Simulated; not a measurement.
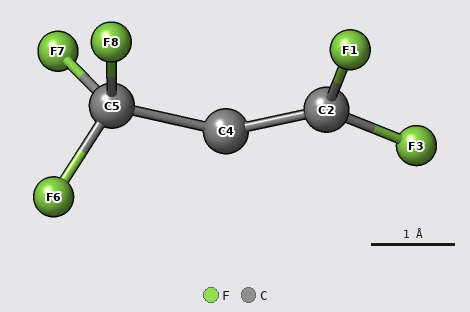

Figure 1. The input geometry (ball-and-stick view, seen at a tilt; atoms are numbered from 1 in the order of the input). Bond lengths as drawn: C–C 1.32 to 1.47 Å and C–F 1.31 to 1.35 Å.

# Single-point calculation, with input and output: C3F5

System: C3F5, multiplicity 2.
Method: HF/def2-SVP, UHF.

The geometry was optimised with r2SCAN/def2-SVP.

## What the program printed
```
Functional definition: HF
  name "HF"
  exchange = exact_x
  correlation = 0
1091 factors; integrals over basis functions are off by at most 1.3e-3 eV
mean field evaluation 1: about -16598.9469 eV, gradient 3.6e1 eV
mean field evaluation 2: about -16599.1296 eV, gradient 3.6e1 eV
mean field evaluation 4: about -16604.4633 eV, gradient 3.6e0 eV
mean field evaluation 8: about -16604.6282 eV, gradient 6.9e-1 eV
mean field evaluation 16: about -16604.7108 eV, gradient 4.3e-5 eV
mean field -16604.71077967 eV, -610.2118660757 hartree, gradient 4.3e-5 eV, S^2 0.935080; 0 other end points of the search recorded, 0 dependent functions left out
reference -16604.71077967 eV, -610.2118660757 hartree; 32, 31 occupied and 80, 81 virtual orbitals, 1091 factors
Total energy: -16604.71077967 eV, -610.2118660757 hartree
```

This output came from the following input.

## The input
```yaml
crystal:
  periodic: [false, false, false]
  atoms:
    - {symbol: F, position_ang: [2.160937, -0.277922, 0.532898]}
    - {symbol: C, position_ang: [1.353035, -0.083238, -0.485186]}
    - {symbol: F, position_ang: [2.026080, -0.027346, -1.606930]}
    - {symbol: C, position_ang: [0.041615, 0.040263, -0.399388]}
    - {symbol: C, position_ang: [-0.992013, 0.028951, 0.644930]}
    - {symbol: F, position_ang: [-1.887056, -0.951580, 0.457221]}
    - {symbol: F, position_ang: [-1.673381, 1.182752, 0.691769]}
    - {symbol: F, position_ang: [-0.422116, -0.160789, 1.852145]}
basis:
  gaussian: {orbitals: def2-SVP}
magnetization: {spin_polarized: true, initial_magnetization: 1}
hamiltonian: {xc: hf}
```

Run as:
```bash
dft run input.yaml --threads 8 --pin off --max-ram 17400MiB --events-out events.jsonl --progress --plain --runs-dir runs
```

## Results in brief

| quantity | value |
| --- | --- |
| outcome | converged |
| total energy | −610.211866 hartree |
| basis functions | 112 |
| ⟨S²⟩ | 0.935 |
| SCF solution under orbital rotations | stable |
| hardware | 8 threads of Arm Neoverse V2, 24 GiB of memory available, shared host |
| wall time | 0.65 s (CPU time 3.1 s) |
| peak memory | 0.28 GiB |

## Notes

⟨S²⟩ is 0.94 against 0.75 for a pure state: the solution is spin-contaminated.
